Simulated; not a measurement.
Ga₄AsN₃

```yaml
crystal:
  lattice:
    - [3.40366, 0.00000, 0.00000]
    - [0.00000, 3.40366, 0.00000]
    - [0.00000, 0.00000, 9.46411]
  atoms:
    - { symbol: N, position: [0.00000, 0.00000, 0.21827] }
    - { symbol: Ga, position: [0.00000, 0.50000, 0.10903] }
    - { symbol: N, position: [0.50000, 0.50000, 0.00000] }
    - { symbol: Ga, position: [0.50000, 0.00000, 0.89097] }
    - { symbol: N, position: [0.00000, 0.00000, 0.78173] }
    - { symbol: Ga, position: [0.00000, 0.50000, 0.66888] }
    - { symbol: As, position: [0.50000, 0.50000, 0.50000] }
    - { symbol: Ga, position: [0.50000, 0.00000, 0.33112] }
```

Space group P-4m2; started from the ordered alloy on zincblende lattice prototype, which need not be the ambient phase.

Computed with DFT, HSE06, plane waves, PAW.

In a PAW calculation such maps are meaningful between the atoms, not at the nuclei.

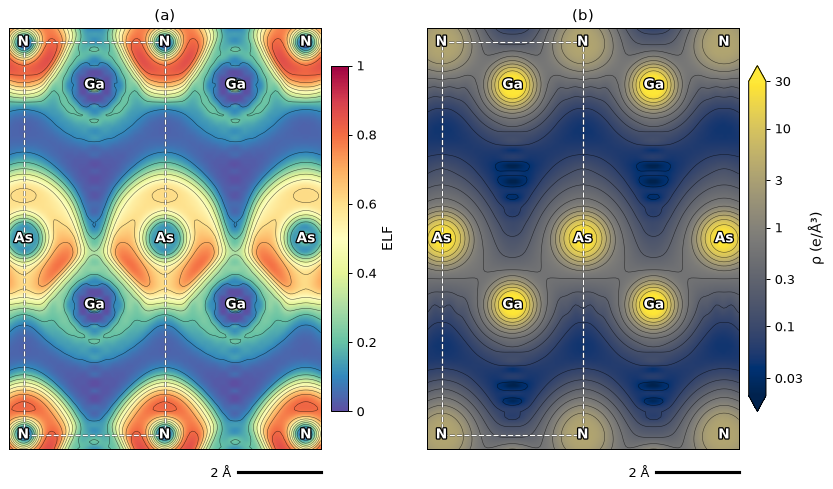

Figure 1. (a) ELF; (b) valence electron density on the (100) plane of the conventional cell.

**Read the bonding off the picture.**

- Atoms in the plane: N, Ga and As.
- Ga–N (1.99 Å): ρ at the midpoint is about 0.69 e/Å³; the ELF peaks at about 0.85 in the valence shell of N, 0.7 Å from its nucleus, and is about 0.45 at the midpoint.
- Ga–As (2.33 Å): the density is about 0.6 e/Å³ at the midpoint; the ELF peaks at about 0.80 between the atoms; localised, covalent bonding.
- Between the atoms the lowest density in this plane is 0.02 e/Å³.

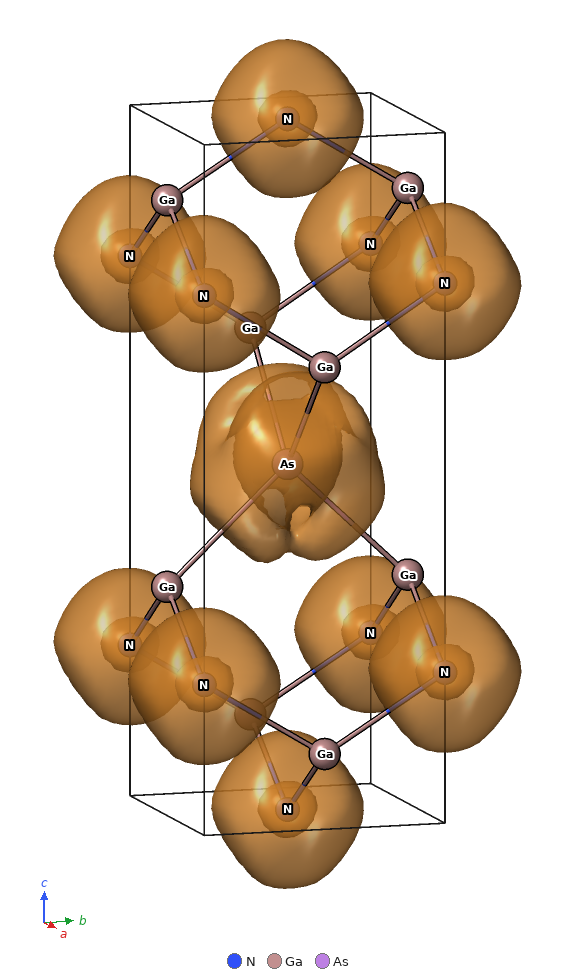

Figure 2. Isosurface of the electron localisation function at 0.6 (orange), seen slightly off an axis. Core shells and regions of very low density are left out. Sticks mark near contacts.

**What do the ELF domains correspond to?**

The surface consists of one region on As in which the atom's valence shell and bonds are merged and three regions wrapped around N (the valence shell of each), counted in one cell of 8 atoms. Regions shared between cells count once.

Timing: the HSE06 single point behind this (8 atoms in its input) took 66 s of wall time on 4 threads of Arm Neoverse V2, with a peak memory of 1.6 GiB. Command: `dft run input.yaml --threads 4 --pin off --max-ram 6451MiB --backend cpu --events-out ev --progress --plain --runs-dir out`. The host was shared, and the program was a development build.
